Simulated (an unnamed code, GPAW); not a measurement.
**Screening of a field by 2H-NbSTe 3 layers, 2H (AA')**

Wanted: the out-of-plane polarisability of 2H-NbSTe 3 layers, 2H (AA').

Main program and level: GPAW 26.7.0 and the unnamed code; unnamed-code plane waves; layer without images along its normal, relaxation of atoms and in-plane cell, with D3(BJ) dispersion; PAW set soft_1, in the first sound run; inputs show where later runs differ.

## (1) The starting structure

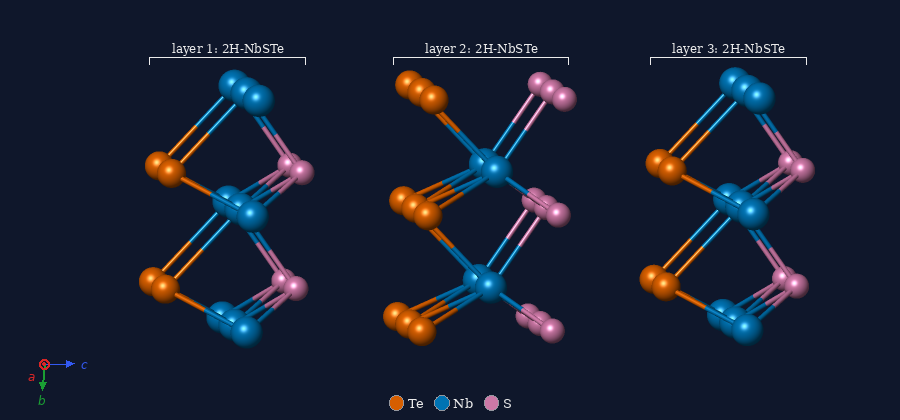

Start, viewed from the side, with the c axis across the page; tellurium orange, niobium blue, sulfur pink. 2×2×1 cells are drawn. Bonds to atoms that aren't drawn are left out. Some periodic images of atoms are drawn too.

The cell holds 9 atoms: 3 Te, 3 Nb and 3 S. Cell: a = 3.620 Å, b = 3.620 Å, c = 34.587 Å, α = 90.0°, β = 90.0°, γ = 120.0°. Regions: layer 1: 2H-NbSTe, 3 atoms (1 Te, 1 Nb and 1 S); layer 2: 2H-NbSTe, 3 atoms (1 Te, 1 Nb and 1 S); layer 3: 2H-NbSTe, 3 atoms (1 Te, 1 Nb and 1 S). Vacuum lies along c.

## (2) Relaxing the atoms

The atoms are relaxed first, since the surface dipole, and with it the work function, follows the positions of the outer layers.

input.yaml

```yaml
crystal:
  lattice:
    - [3.620432, 0.0, 0.0]
    - [-1.810216, 3.1353860847, 0.0]
    - [0.0, 0.0, 34.5869827852]
  atoms:
    - { symbol: Te, position: [0.3333333333, 0.6666666667, 0.2602135045] }
    - { symbol: Nb, position: [0.0, 0.0, 0.31732744] }
    - { symbol: S, position: [0.3333333333, 0.6666666667, 0.3593546838] }
    - { symbol: Te, position: [0.0, 0.0, 0.4504294103] }
    - { symbol: Nb, position: [0.3333333333, 0.6666666667, 0.5075433459] }
    - { symbol: S, position: [0.0, 0.0, 0.5495705897] }
    - { symbol: Te, position: [0.3333333333, 0.6666666667, 0.6406453162] }
    - { symbol: Nb, position: [0.0, 0.0, 0.6977592518] }
    - { symbol: S, position: [0.3333333333, 0.6666666667, 0.7397864955] }
  periodic: [true, true, false]
kpoints:
  mp_grid: { grid: [9, 9, 1] }
hamiltonian:
  xc: pbe
  dispersion: d3bj
  pseudopotentials: { kind: paw, paw: { folder: soft_1 } }
scf:
  occupations: { method: fermi_dirac, width: 0.05 }
relax:
  f_tol: 0.01
  max_steps: 90
  cell: {}
```

On the command line:

```console
> dft run input.yaml --threads 4 --pin off --max-ram 8192MiB --backend cpu --events-out ev --progress --plain --runs-dir out
```

Numbers of over 12 decimals in the logs are rounded to 6 here.

The program printed:

```text
Warning: crystal.periodic: the lattice vector that does not repeat stood 0.000° off the slab's normal, 34.587 Å along it as the deck builds it. The run solves the slab on a vector along the normal, 56.974 Å long, with every atom where it was (on the deck's vector they left 18.00 Å outside them, and the widest stretch free of ions among them is 3.15 Å). A fractional position that the run reports is one of the run's ce [...]
crystal.periodic: the lattice vector that does not repeat stood 0.000° off the slab's normal, 34.587 Å along it as the deck builds it. The run solves the slab on a vector along the normal, 56.974 Å long, with every atom where it was (on the deck's vector they left 18.00 Å outside them, and the widest stretch free of ions among them is 3.15 Å). A fractional position that the run reports is one of the run's cell, which [...]
Engine: dft, aarch64-unknown-linux-gnu
Pseudopotentials: kind: paw
Pseudopotential: Te, paw, valence charge 16, recommended cutoff 420 eV (normal), soft_1/Te.paw
Pseudopotential: Nb, paw, valence charge 13, recommended cutoff 420 eV (normal), soft_1/Nb.paw
Pseudopotential: S, paw, valence charge 6, recommended cutoff 420 eV (normal), soft_1/S.paw
Functional definition: PBE
  parameter kappa = 0.804
  parameter beta = 0.066725
  exchange = pbe_x(kappa = kappa, mu = beta*pi^2/3)
  correlation = pbe_c(beta = beta)
Crystal: 9 atoms, lattice volume = 646.737 Å³
Basis set: ecut = 420 eV, 12491 PW (Γ), exchange–correlation on 50×50×768 points (8 copies of the dense FFT grid, shifted against one another)
Bands: 63, of which v1, the nominal top of the filled ones, is band 53 counted from 1 (52 counted from 0)
Symmetry: 6 space group operations
Space group: P3m1 (ITA 156), of the structure as read, at distance tolerance 8.6e-5 Å
k-points: 12 of 81 (time reversal used)
Non-local potential: Te, projectors of the file, l = 0: 2, l = 1: 2, l = 2: 2, l = 3: 1
Non-local potential: Nb, projectors of the file, l = 0: 3, l = 1: 2, l = 2: 2, l = 3: 1
Non-local potential: S, projectors of the file, l = 0: 2, l = 1: 2, l = 2: 1
PAW form: soft (Blöchl's): semilocal exchange-correlation on the pseudo side does not see the compensation charge
PAW one-centre angular grid: Te, 590 points (default); XC on 64 Gauss nodes
PAW one-centre angular grid: Nb, 590 points (default); XC on 64 Gauss nodes
PAW one-centre angular grid: S, 110 points (default); XC on 64 Gauss nodes
Initial density: superposition of atomic densities (neutral atoms: chi_scale 0, normalization atom)
Initial wavefunctions: pseudopotential atomic-orbital guess
Functional: x = pbe(κ = 0.804, μ = 0.219515), c = pbe(β = 0.066725)
SCF iter   1: F=—  HF=-37317.598484 eV  |F-HF|=—  |Δ(HF+E_count)|=         —  Δρ=3.90e-2  dr2=1.97e1  ethr=3.10e-3  ⟨swp⟩=11.2  Hψ=4356  notcnv=0  defer=8
preconditioner: auto → LDOS  [metal: Δε(μ)=0.022 eV  Ē_g=7.687 eV  σ=0.050 eV  W_gap=0.11  n_scr=54 (ndim 8)  ℏωp=10.4 eV  f_vac=0.641  D(μ)=9.97/eV (n_scr^D=30)  β→1.0]
SCF iter   2: F=—  HF=-37313.455373 eV  |F-HF|=—  |Δ(HF+E_count)|=    4.14e0  Δρ=2.11e-2  dr2=2.94e0  ethr=3.10e-3  ⟨swp⟩=4.1  Hψ=1987  notcnv=0  defer=36
SCF iter   3: F=—  HF=-37313.418197 eV  |F-HF|=—  |Δ(HF+E_count)|=   3.72e-2  Δρ=1.00e-2  dr2=1.46e0  ethr=2.80e-3  ⟨swp⟩=4.7  Hψ=2048  notcnv=0  defer=34
SCF iter   4: F=—  HF=-37313.246502 eV  |F-HF|=—  |Δ(HF+E_count)|=   1.72e-1  Δρ=4.26e-3  dr2=2.64e-1  ethr=1.39e-3  ⟨swp⟩=2.7  Hψ=1101  notcnv=0  defer=34
SCF iter   5: F=—  HF=-37313.204387 eV  |F-HF|=—  |Δ(HF+E_count)|=   4.21e-2  Δρ=7.27e-4  dr2=1.53e-2  ethr=2.52e-4  ⟨swp⟩=3.4  Hψ=1439  notcnv=0  defer=34
SCF iter   6: F=—  HF=-37313.204906 eV  |F-HF|=—  |Δ(HF+E_count)|=   5.20e-4  Δρ=3.39e-4  dr2=1.68e-3  ethr=1.46e-5  ⟨swp⟩=3.1  Hψ=1450  notcnv=0  defer=34
SCF iter   7: F=—  HF=-37313.204977 eV  |F-HF|=—  |Δ(HF+E_count)|=   7.07e-5  Δρ=1.31e-4  dr2=5.59e-4  ethr=1.60e-6  ⟨swp⟩=3.9  Hψ=1757  notcnv=0  defer=34
SCF iter   8: F=—  HF=-37313.204975 eV  |F-HF|=—  |Δ(HF+E_count)|=   1.62e-6  Δρ=6.42e-5  dr2=4.24e-5  ethr=5.33e-7  ⟨swp⟩=2.2  Hψ=991  notcnv=0  defer=34
SCF iter   9: F=—  HF=-37313.205259 eV  |F-HF|=—  |Δ(HF+E_count)|=   2.83e-4  Δρ=2.10e-5  dr2=6.81e-6  ethr=4.04e-8  ⟨swp⟩=3.8  Hψ=1794  notcnv=0  defer=34
SCF iter  10: F=—  HF=-37313.205259 eV  |F-HF|=—  |Δ(HF+E_count)|=   2.56e-8  Δρ=5.23e-6  dr2=5.56e-7  ethr=6.49e-9  ⟨swp⟩=3.3  Hψ=1358  notcnv=0  defer=34
SCF iter  11: F=—  HF=-37313.205259 eV  |F-HF|=—  |Δ(HF+E_count)|=   1.27e-7  Δρ=2.73e-6  dr2=3.05e-7  ethr=9.52e-11  ⟨swp⟩=7.7  Hψ=3548  notcnv=0
SCF iter  12: F=—  HF=-37313.205259 eV  |F-HF|=—  |Δ(HF+E_count)|=   1.82e-8  Δρ=1.38e-6  dr2=1.03e-7  ethr=2.91e-10  ⟨swp⟩=1.8  Hψ=799  notcnv=0  defer=34
SCF iter  13: F=-37313.205259 eV  HF=-37313.205259 eV  |F-HF|=4.90e-9  |Δ(HF+E_count)|=   1.73e-8  Δρ=4.90e-7  dr2=3.16e-9  ethr=9.52e-11  ⟨swp⟩=5.5  Hψ=2659  notcnv=0
SCF 1 converged in 13 iterations: F = -37313.205259 eV  dr2 = 3.16e-9
  greatest PAW one-centre occupation: 0.998 electrons in one spin orbital (limit 2), on the Nb atom at site 7 (counted from 0), in its partial waves of l = 0
relax step   1: F+E_penalty+E_count = -37313.20525885 eV  Δ(F+E_penalty+E_count) = +0.000e0 eV  max|allowed force component| = 1.011e0 eV/Å  Δτ_max = 0.0000 Å  P = -16.718 N/m  Ω = 646.737 Å³  fix = [c, alpha, beta]  reactions: c +0.000 N/m  (13 SCF iters, dr2 threshold 1.00e-7 eV, accepted)
Crystal: 9 atoms, lattice volume = 585.059 Å³
Basis set: ecut = 420 eV, 11375 PW (Γ), exchange–correlation on 50×50×768 points (8 copies of the dense FFT grid, shifted against one another)
Initial density: handed on by an earlier stage of this run
Initial wavefunctions: those handed on with the density
iter 1 solved again at ethr=1.66e-3 eV; its pass at ethr=3.10e-3 eV (dr2=1.75e0 eV) is discarded
SCF iter   1: F=—  HF=-37313.670947 eV  |F-HF|=—  |Δ(HF+E_count)|=         —  Δρ=6.53e-3  dr2=1.76e0  ethr=1.66e-3  ⟨swp⟩=2.5  Hψ=4605  notcnv=0
preconditioner: auto → LDOS  [metal: Δε(μ)=0.018 eV  Ē_g=7.295 eV  σ=0.050 eV  W_gap=0.09  n_scr=36 (ndim 8)  ℏωp=11.0 eV  f_vac=0.648  D(μ)=11.87/eV (n_scr^D=34)  β→1.0]
SCF iter   2: F=—  HF=-37313.541726 eV  |F-HF|=—  |Δ(HF+E_count)|=   1.29e-1  Δρ=3.05e-3  dr2=9.91e-2  ethr=1.66e-3  ⟨swp⟩=3.9  Hψ=1207  notcnv=0
SCF iter   3: F=—  HF=-37313.541502 eV  |F-HF|=—  |Δ(HF+E_count)|=   2.24e-4  Δρ=1.30e-3  dr2=3.85e-2  ethr=9.44e-5  ⟨swp⟩=4.2  Hψ=1852  notcnv=0  defer=6
SCF iter   4: F=—  HF=-37313.536970 eV  |F-HF|=—  |Δ(HF+E_count)|=   4.53e-3  Δρ=5.93e-4  dr2=5.19e-3  ethr=3.66e-5  ⟨swp⟩=2.9  Hψ=1442  notcnv=0  defer=13
[...]
SCF iter   5: F=—  HF=-37313.741632 eV  |F-HF|=—  |Δ(HF+E_count)|=   5.26e-4  Δρ=1.55e-4  dr2=6.55e-4  ethr=5.55e-6  ⟨swp⟩=2.9  Hψ=1137  notcnv=0  defer=7
SCF iter   6: F=—  HF=-37313.741894 eV  |F-HF|=—  |Δ(HF+E_count)|=   2.62e-4  Δρ=5.12e-5  dr2=8.60e-5  ethr=6.24e-7  ⟨swp⟩=3.2  Hψ=1304  notcnv=0  defer=7
SCF iter   7: F=—  HF=-37313.741900 eV  |F-HF|=—  |Δ(HF+E_count)|=   6.14e-6  Δρ=2.42e-5  dr2=1.54e-5  ethr=8.19e-8  ⟨swp⟩=2.8  Hψ=1116  notcnv=0  defer=7
SCF iter   8: F=—  HF=-37313.741902 eV  |F-HF|=—  |Δ(HF+E_count)|=   2.26e-6  Δρ=7.45e-6  dr2=2.43e-6  ethr=1.47e-8  ⟨swp⟩=3.0  Hψ=1242  notcnv=0  defer=7
SCF iter   9: F=-37313.741902 eV  HF=-37313.741902 eV  |F-HF|=1.33e-7  |Δ(HF+E_count)|=   2.18e-7  Δρ=2.84e-6  dr2=2.83e-7  ethr=8.57e-10  ⟨swp⟩=7.5  Hψ=3247  notcnv=0
SCF 3 converged in 9 iterations: F = -37313.741902 eV  dr2 = 2.83e-7
relax step   3: F+E_penalty+E_count = -37313.74190208 eV  Δ(F+E_penalty+E_count) = -2.052e-1 eV  max|allowed force component| = 3.842e-1 eV/Å  Δτ_max = 0.1927 Å  P = +0.453 N/m  Ω = 586.996 Å³  energy of the carried Pulay correction = +2.770e-3 eV  fix = [c, alpha, beta]  reactions: c +0.000 N/m  (9 SCF iters, dr2 threshold 9.00e-7 eV, accepted)
[...]
relax step   4: F+E_penalty+E_count = -37313.77631871 eV  Δ(F+E_penalty+E_count) = -3.442e-2 eV  max|allowed force component| = 2.640e-2 eV/Å  Δτ_max = 0.0566 Å  P = -1.073 N/m  Ω = 599.088 Å³  energy of the carried Pulay correction = +2.188e-3 eV  fix = [c, alpha, beta]  reactions: c -0.000 N/m  (8 SCF iters, dr2 threshold 9.00e-7 eV, accepted)
[...]
relax step   5: F+E_penalty+E_count = -37313.77827719 eV  Δ(F+E_penalty+E_count) = -1.958e-3 eV  max|allowed force component| = 1.219e-2 eV/Å  Δτ_max = 0.0069 Å  P = +0.037 N/m  Ω = 595.695 Å³  energy of the carried Pulay correction = +2.350e-3 eV  fix = [c, alpha, beta]  reactions: c +0.000 N/m  (6 SCF iters, dr2 threshold 4.07e-7 eV, accepted)
[...]
relax step   6: F+E_penalty+E_count = -37313.77831315 eV  Δ(F+E_penalty+E_count) = -3.596e-5 eV  max|allowed force component| = 1.010e-3 eV/Å  Δτ_max = 0.0046 Å  P = +0.003 N/m  Ω = 595.757 Å³  energy of the carried Pulay correction = +2.347e-3 eV  fix = [c, alpha, beta]  reactions: c +0.000 N/m  (8 SCF iters, dr2 threshold 9.29e-9 eV, accepted)
Basis set: ecut = 420 eV, 11621 PW (Γ), exchange–correlation on 48×48×768 points (8 copies of the dense FFT grid, shifted against one another)
Initial wavefunctions: pseudopotential atomic-orbital guess (no wavefunctions were taken with the density)
iter 1 solved again at ethr=4.62e-7 eV; its pass at ethr=3.10e-3 eV (dr2=4.86e-4 eV) is discarded
SCF iter   1: F=—  HF=-37313.775784 eV  |F-HF|=—  |Δ(HF+E_count)|=         —  Δρ=4.93e-5  dr2=2.94e-6  ethr=4.62e-7  ⟨swp⟩=6.3  Hψ=7804  notcnv=0
preconditioner: auto → LDOS  [metal: Δε(μ)=0.031 eV  Ē_g=7.203 eV  σ=0.050 eV  W_gap=0.15  n_scr=36 (ndim 8)  ℏωp=10.9 eV  f_vac=0.651  D(μ)=13.31/eV (n_scr^D=36)  β→1.0]
SCF iter   2: F=—  HF=-37313.776067 eV  |F-HF|=—  |Δ(HF+E_count)|=   2.83e-4  Δρ=1.32e-5  dr2=1.42e-6  ethr=2.80e-9  ⟨swp⟩=4.1  Hψ=2105  notcnv=0
SCF iter   3: F=—  HF=-37313.776067 eV  |F-HF|=—  |Δ(HF+E_count)|=   3.63e-7  Δρ=3.70e-6  dr2=1.29e-7  ethr=1.35e-9  ⟨swp⟩=2.9  Hψ=1561  notcnv=0
SCF iter   4: F=—  HF=-37313.776067 eV  |F-HF|=—  |Δ(HF+E_count)|=   7.32e-8  Δρ=8.15e-7  dr2=5.47e-9  ethr=1.23e-10  ⟨swp⟩=3.6  Hψ=1735  notcnv=0
SCF iter   5: F=—  HF=-37313.776067 eV  |F-HF|=—  |Δ(HF+E_count)|=   1.12e-8  Δρ=2.17e-7  dr2=8.45e-10  ethr=5.21e-12  ⟨swp⟩=3.0  Hψ=1664  notcnv=0
SCF iter   6: F=—  HF=-37313.776067 eV  |F-HF|=—  |Δ(HF+E_count)|=   1.60e-9  Δρ=8.64e-8  dr2=4.15e-10  ethr=1.00e-12  ⟨swp⟩=3.7  Hψ=1623  notcnv=0
SCF iter   7: F=—  HF=-37313.776067 eV  |F-HF|=—  |Δ(HF+E_count)|=   1.91e-9  Δρ=4.57e-8  dr2=8.84e-11  ethr=1.00e-12  ⟨swp⟩=1.3  Hψ=802  notcnv=0
SCF iter   8: F=-37313.776067 eV  HF=-37313.776067 eV  |F-HF|=7.57e-10  |Δ(HF+E_count)|=  6.11e-10  Δρ=1.60e-8  dr2=3.60e-12  ethr=1.00e-12  ⟨swp⟩=9.8  Hψ=5314  notcnv=0
SCF 7 converged in 8 iterations: F = -37313.776067 eV  dr2 = 3.60e-12
relax step   7: F+E_penalty+E_count = -37313.77606704 eV  Δ(F+E_penalty+E_count) = +2.246e-3 eV  max|allowed force component| = 1.308e-3 eV/Å  Δτ_max = 0.0000 Å  P = -0.003 N/m  Ω = 595.757 Å³  fix = [c, alpha, beta]  reactions: c -0.000 N/m  stress off target by 3.36e-3 N/m on what of the cell is left free  SCF on the basis re-selected at this cell (its energy is not comparable with the rows above)  (8 SCF iters)
basis re-selected at this cell: Δ(F+E_penalty+E_count) = +2.246e-3 eV, ΔP = -0.006 N/m vs the last step (what re-selecting the basis moved, of the pressure what is left beyond the Pulay correction that the steps carried, after the strain that the cell walked since its last selection, with what the two solves' SCF thresholds leave and, on support functions, any second-order correction that the steps lacked; it is no measure of the basis error at this ecutwfc). The dense FFT grid was sized anew with the basis: this SCF ran on 24×24×384 points, the steps before it on 25×25×384, so part of this shift can come from that change (see relax.cell in the input reference). [rest of the remark cut]
SCF converged after 8 iterations
Free energy (F): -37313.776067 eV
Harris-Foulkes:  -37313.776067 eV  (|F-HF|=7.57e-10)
Internal energy: -37313.674295 eV  (E = F + TS)
E sigma→0 (E₀):  -37313.725181 eV
Entropy (-TS):   -0.101772 eV (-11.308 meV/atom)
Fermi energy:    -5.197132 eV
--- Per-component energies (eV) ---
  E_band       = -2772.528014
  E_kinetic    = 1954.982887
  E_local      = -770470.659788  (includes V_loc(G=0)·N_el)
  E_nonlocal   = 585.280969
  E_hartree    = 383943.311120
  E_xc         = -1132.456458
  E_vxc        = -1157.550007  (∫ρ·V_xc dr)
  E_paw        = -25086.782191  (= ΣΔE_a)
  E_vpaw       = -1571.204765  (= ΣTr[D̂ρ^β])
  E_aug_tail   = 0.000397  (compensation charges beyond the density's cutoff)
  E_ewald      = 372896.600486
  E_disp       = -3.951717  (pairwise vdW)
  E_smearing   = -0.101772  (= −TS)
  E_closure    = 0.000000  (closes the sum)
  Σ components = -37313.776067   (vs F -37313.776067, Δ=0.00e0)
--- Forces (eV/Å), atoms counted from 1 ---
  atom   1  Te    -0.00000000    -0.00000000    -0.00130849
  atom   2  Nb    -0.00000000    -0.00000000     0.00044805
  atom   3  S      0.00000000    -0.00000000     0.00008323
  atom   4  Te     0.00000000     0.00000000    -0.00077025
  atom   5  Nb    -0.00000000     0.00000000     0.00026934
  atom   6  S      0.00000000     0.00000000     0.00077472
  atom   7  Te     0.00000000    -0.00000000     0.00022406
  atom   8  Nb     0.00000000    -0.00000000    -0.00014039
  atom   9  S      0.00000000    -0.00000000     0.00041953
  max |Σ_I F_I| component: 1.97e-7 eV/Å
--- 2D stress c σ (N/m, compression-positive) ---
       -0.003362      -0.000000       0.000000
       -0.000000      -0.003362      -0.000000
        0.000000      -0.000000      -0.000000
  P = ½ c Tr σ = -0.0034 N/m
--- Relaxed structure (6 steps of the walk, 6 accepted, 1 SCFs on fresh bases) ---
  F+E_penalty+E_count = -37313.77606704 eV   max|allowed force component| = 1.308e-3 eV/Å   (the final SCF, on the basis selected at the relaxed cell)
  cell:  # Å, volume = 595.7568 Å³
    - [3.474809, 0.0, 0]
    - [-1.737405, 3.009273, 0]
    - [0, 0, 56.973966]
  atoms:
    - { symbol: Te, position: [0.333333, 0.666667, 0.161088] }
    - { symbol: Nb, position: [0, -2.1701890401338497e-17, 0.195477] }
    - { symbol: S, position: [0.333333, 0.666667, 0.220561] }
    - { symbol: Te, position: [0, -2.1701890401338497e-17, 0.273743] }
    - { symbol: Nb, position: [0.333333, 0.666667, 0.308178] }
    - { symbol: S, position: [0, -2.1701890401338497e-17, 0.333237] }
    - { symbol: Te, position: [0.333333, 0.666667, 0.386386] }
    - { symbol: Nb, position: [0, -2.1701890401338497e-17, 0.420997] }
    - { symbol: S, position: [0.333333, 0.666667, 0.445869] }
```

It took 1.8 min on 4 threads of Arm Neoverse V1, shared host; peak memory 1.4 GiB; 6.7 min of CPU time.

This run has no spin polarisation although its electron count is odd.

The steps of the relaxation:

```
step  energy less that of the first step (eV)  largest force component (eV/Å)  volume (Å³)
   1                                   0.0000                          1.0110       646.74
   2                                  -0.3314                          1.4545       585.06
   3                                  -0.5366                          0.3842       587.00
   4                                  -0.5711                          0.0264       599.09
   5                                  -0.5730                          0.0122       595.70
   6                                  -0.5731                          0.0010       595.76
  7*                                  -0.5708                          0.0013       595.76
```

Relaxation steps marked * repeat the geometry before them on a plane-wave basis chosen anew for their cell, so energy and pressure can jump there.

The run keeps the 6 symmetry operations that it works with, so distortions that break them were not tested.

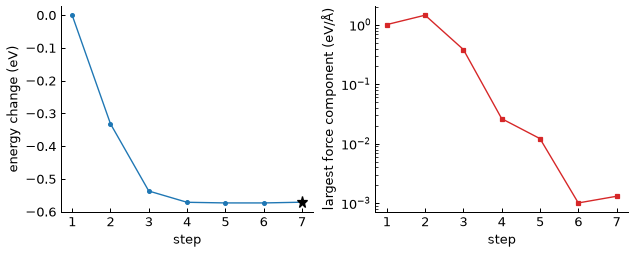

Energy and largest force along the relaxation. Stars mark steps on a basis chosen anew.

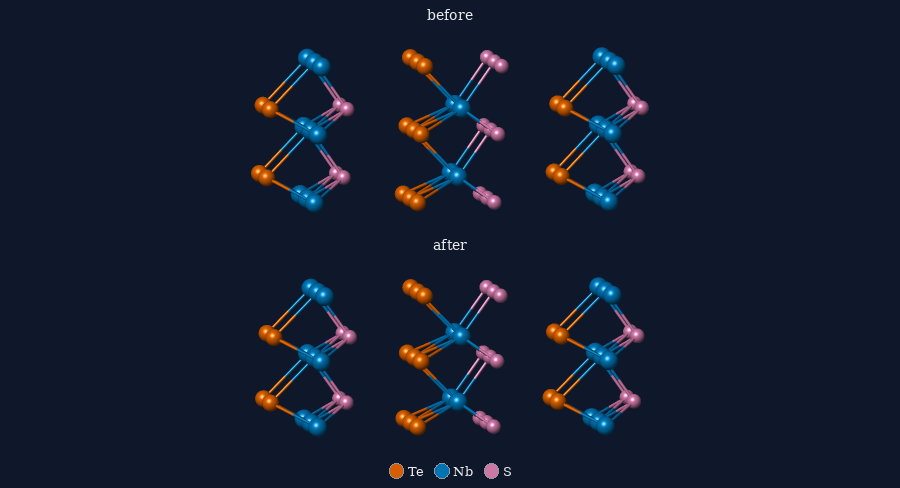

Before and after, at one scale. Bonds to atoms that aren't drawn are left out.

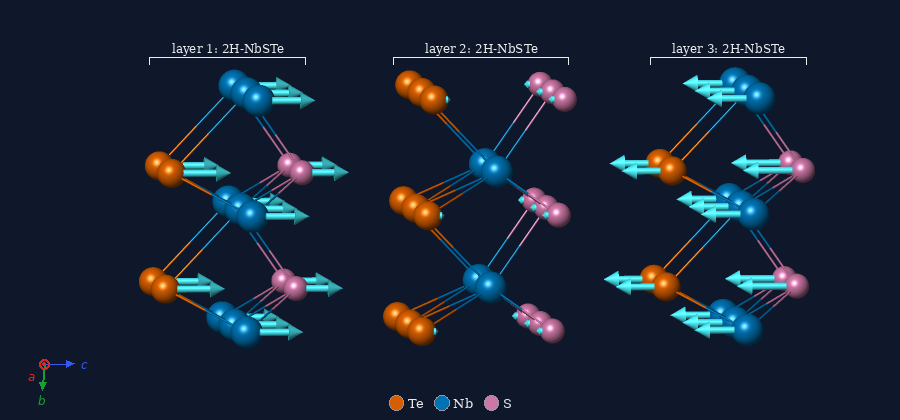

Displacements in the relaxation, exaggerated, measured against the changing cell; the longest in the cell stands for 0.18 Å. Bonds to atoms that aren't drawn are left out. 2×2×1 cells are drawn. Some periodic images of atoms are drawn too.

```
cell as run  before  after  change
      a (Å)   3.620  3.475  -4.0 %
      b (Å)   3.620  3.475  -4.0 %
```

The atoms that moved most (Å, along periodic axes as changes of fractional coordinates times the final cell, across vacuum about the mean position):

```
atom     dx     dy      dz  length
  S9  0.000  0.000  -0.184   0.184
 Te1  0.000  0.000   0.178   0.178
 Nb2  0.000  0.000   0.162   0.162
 Nb8  0.000  0.000  -0.147   0.147
 Te7  0.000  0.000  -0.144   0.144
  S3  0.000  0.000   0.137   0.137
  S6  0.000  0.000  -0.022   0.022
 Te4  0.000  0.000   0.017   0.017
```

Numbers from this step:

```yaml
free_energy: -37313.7761 eV
smearing_term_ts: 0.1018 eV
symmetry_operations: 6
```

The relaxation lowered the energy of the cell by 0.571 eV.

[end of part 1 of 3]

[Logs are printed without paths, hosts, clocks, repeated set-up lines and the standing remarks that a program may print on its own settings, such as how far it seeks lower states.]

[Hosts, paths, dates, database ids (printed as entryN), source tags and the programs' standing remarks are cut or masked in the printed files.]
